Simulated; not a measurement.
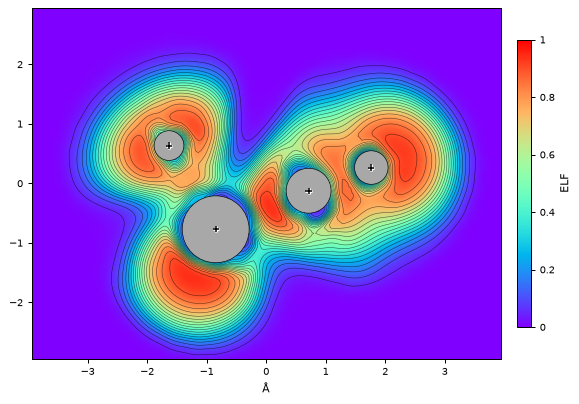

The ELF on a plane through atoms (crosses mark nuclei in the plane; grey discs cover the cores).

Method: isolated molecule in a Gaussian basis; Kohn-Sham density functional theory, functional PBE0.

Candidates:
A. CFOS (SMILES O=C=[S+]F) (charge +1)
B. FGeHO (SMILES [OH][Ge][F])
C. H$_{2}$Si$_{2}$

**Which system is this?**

Candidate A: CFOS on the molecular plane, which holds C, F, O and S. C–O (1.12 Å): the ELF peaks at about 0.85 between the atoms; a short, multiple covalent bond. S–F (1.61 Å): the ELF peaks at about 0.75 between the atoms (a polar covalent bond).

Cost: 3 timed runs behind this (inputs of 4 atoms) took 6 to 13 s of wall time each, on one thread of AMD EPYC (Zen 3) or Intel Xeon at 2.5 GHz (Skylake/Cascade Lake). The hosts were shared with other jobs. The program was a development build.
